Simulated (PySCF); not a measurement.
**Two runs on CHClF4Si**

System: CHClF4Si.
Method of the first run: TDDFT PBE0/def2-SVP, vertical, gas phase, core orbitals frozen in the response (PySCF 2.14.0).

The geometry comes from this level: PBE0-D3(BJ)/def2-SVP. Text and figures count atoms from 1; the logs count them from 0 in places.

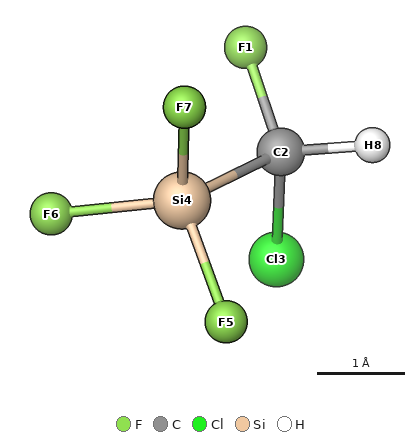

**Figure 1.** The structure as given in the input (ball-and-stick view, seen at a tilt; atoms are numbered from 1 in the order of the input). Bond lengths as drawn: C–Cl 1.78 Å, C–F 1.36 Å, C–H 1.10 Å, C–Si 1.88 Å and F–Si 1.59 to 1.60 Å.

**The input, the first run**
```
{"job": {"kind": "uv", "xc": "PBE0", "basis": "def2-SVP"}, "charge": 0, "multiplicity": 1}
F     -0.571292     1.233410    -0.582087
C     -0.751895     0.231655     0.314090
Cl     0.420595    -1.080284     0.031628
Si    -2.481571    -0.488666     0.143076
F     -2.698215    -1.639460     1.227629
F     -2.722300    -1.085327    -1.315012
F     -3.570368     0.650637     0.407587
H     -0.551565     0.617053     1.327325
```

The first line tells a small driver script what to run in PySCF; the rest is the geometry in Å.

Command:
```bash
OMP_NUM_THREADS=1 python <driver script> task.json out
```

Hardware: 1 CPU thread, shared host.

**Output (the first run)**
```
coarse grid: 9304 points
cycle   1  E = -1186.3615850804  dE =  8.012e-01  |g| = 1.000e+00  |ddm| = 3.069e+00
cycle   2  E = -1186.1194584195  dE =  2.421e-01  |g| = 1.566e+00  |ddm| = 1.785e+00
cycle   3  E = -1186.5395663746  dE = -4.201e-01  |g| = 5.483e-02  |ddm| = 1.090e+00
cycle   4  E = -1186.5399936937  dE = -4.273e-04  |g| = 3.651e-02  |ddm| = 7.911e-02
cycle   5  E = -1186.5402685829  dE = -2.749e-04  |g| = 7.352e-03  |ddm| = 3.162e-02
cycle   6  E = -1186.5402779244  dE = -9.341e-06  |g| = 1.434e-03  |ddm| = 7.506e-03
final grid: 86672 points
cycle   7  E = -1186.6741390388  dE = -1.686e-05  |g| = 5.163e-03  |ddm| = 1.169e-02
cycle   8  E = -1186.6741339116  dE =  5.127e-06  |g| = 7.535e-03  |ddm| = 8.873e-03
cycle   9  E = -1186.6741442004  dE = -1.029e-05  |g| = 3.986e-04  |ddm| = 4.992e-03
cycle  10  E = -1186.6741442354  dE = -3.497e-08  |g| = 9.292e-05  |ddm| = 5.854e-04
cycle  11  E = -1186.6741442367  dE = -1.268e-09  |g| = 4.705e-05  |ddm| = 9.765e-05
cycle  12  E = -1186.6741442370  dE = -3.690e-10  |g| = 6.989e-06  |ddm| = 3.593e-05
converged SCF energy = -1186.6741442370

Static polarisability (au): isotropic 35.681, principal 30.376 32.795 43.873

Singlet excitations
state   eV       nm        f      main configurations
  1   7.3032    169.8   0.01069   H->L 0.95
  2   8.0396    154.2   0.00758   H-1->L 0.93
  3   8.1424    152.3   0.01543   H->L+1 0.94
  4   8.6323    143.6   0.00880   H->L+2 0.95
  5   9.0063    137.7   0.00237   H-1->L+1 0.80, H-2->L 0.16
  6   9.3462    132.7   0.03334   H-2->L 0.50, H-1->L+2 0.25, H-3->L 0.13
  7   9.4855    130.7   0.00425   H-1->L+2 0.66, H-3->L 0.20, H-2->L 0.11
  8   9.8174    126.3   0.00700   H-2->L+1 0.73, H->L+3 0.19
  9   9.8652    125.7   0.01632   H->L+3 0.71, H-2->L+1 0.13, H-3->L 0.10
 10  10.1688    121.9   0.10076   H-3->L+1 0.31, H-3->L 0.24, H->L+4 0.19

Triplet excitations (Tamm-Dancoff, eV): 6.4619 7.1649 7.5416 8.2133
```

The input of the second run differs as follows (lines with − go, lines with + come):
```diff
-"basis": "def2-SVP"
+"basis": "6-31G*"
```

How does the second run compare with the first run?

The total energy of the second run is 336.3 kcal/mol lower, which measures the change of settings and not a stability. The LUMO goes from 0.05 to −0.13 eV. The dipole moment goes from 1.51 to 1.48 D. The lowest excitation goes from 7.30 to 7.12 eV. The number of SCF iterations is the same. The basis functions go from 111 to 108.

**Output (the second run)**
```
coarse grid: 9304 points
cycle   1  E = -1187.0429661646  dE =  8.569e-01  |g| = 1.010e+00  |ddm| = 2.826e+00
cycle   2  E = -1186.8011987152  dE =  2.418e-01  |g| = 1.580e+00  |ddm| = 1.689e+00
cycle   3  E = -1187.2216666042  dE = -4.205e-01  |g| = 5.426e-02  |ddm| = 1.025e+00
cycle   4  E = -1187.2221109443  dE = -4.443e-04  |g| = 3.711e-02  |ddm| = 7.702e-02
cycle   5  E = -1187.2223907880  dE = -2.798e-04  |g| = 7.369e-03  |ddm| = 2.859e-02
cycle   6  E = -1187.2224007759  dE = -9.988e-06  |g| = 1.423e-03  |ddm| = 7.641e-03
final grid: 86672 points
cycle   7  E = -1187.2101148481  dE = -1.666e-05  |g| = 6.192e-03  |ddm| = 1.204e-02
cycle   8  E = -1187.2101069055  dE =  7.943e-06  |g| = 9.254e-03  |ddm| = 9.699e-03
cycle   9  E = -1187.2101221839  dE = -1.528e-05  |g| = 3.614e-04  |ddm| = 5.584e-03
cycle  10  E = -1187.2101222170  dE = -3.308e-08  |g| = 9.256e-05  |ddm| = 5.614e-04
cycle  11  E = -1187.2101222185  dE = -1.534e-09  |g| = 4.415e-05  |ddm| = 1.069e-04
cycle  12  E = -1187.2101222188  dE = -3.097e-10  |g| = 9.415e-06  |ddm| = 3.102e-05
converged SCF energy = -1187.2101222188

Static polarisability (au): isotropic 37.395, principal 31.508 34.113 46.563

Singlet excitations
state   eV       nm        f      main configurations
  1   7.1158    174.2   0.01091   H->L 0.97
  2   7.8532    157.9   0.00395   H-1->L 0.97
  3   8.1982    151.2   0.01442   H->L+1 0.97
  4   8.7087    142.4   0.01869   H->L+2 0.93
  5   8.9609    138.4   0.01308   H-2->L 0.57, H-1->L+1 0.37
  6   9.1936    134.9   0.02088   H-1->L+1 0.45, H-3->L 0.35, H-2->L 0.18
  7   9.5351    130.0   0.01323   H-1->L+2 0.88
  8   9.7858    126.7   0.00598   H-2->L+1 0.93
  9   9.8638    125.7   0.01892   H->L+3 0.68, H-3->L 0.15
 10  10.1650    122.0   0.18321   H-3->L+1 0.35, H->L+3 0.21, H-3->L 0.19

Triplet excitations (Tamm-Dancoff, eV): 6.2812 6.9638 7.5896 8.0210
```

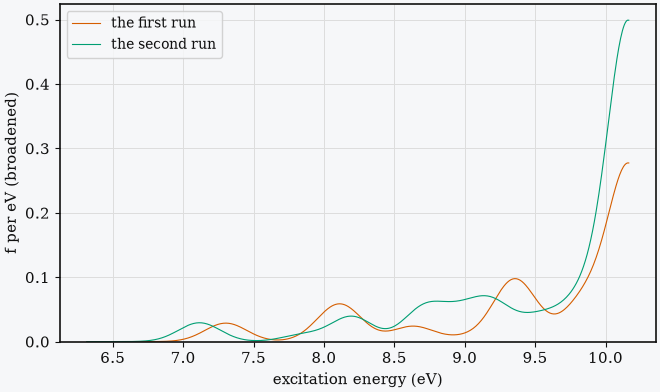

**Figure 2.** Absorption of the two runs from their computed states, each broadened by a Gaussian of 0.35 eV full width; the range ends where the shorter list of states ends.

**The two runs side by side**

```csv
quantity,the first run,the second run
outcome,converged,converged
total energy (hartree),−1186.674144,−1187.210122
HOMO (eV),−8.96,−8.96
LUMO (eV),0.05,−0.13
dipole moment (D),1.51,1.48
lowest excitation (eV),7.30,7.12
SCF iterations,12,12
strongest computed line (eV),10.17,10.16
basis functions,111,108
wall time (shared host),18 s,18 s
```

Hardware used for the timed runs behind this: one thread of Arm Neoverse N1. The machines were shared with other jobs.
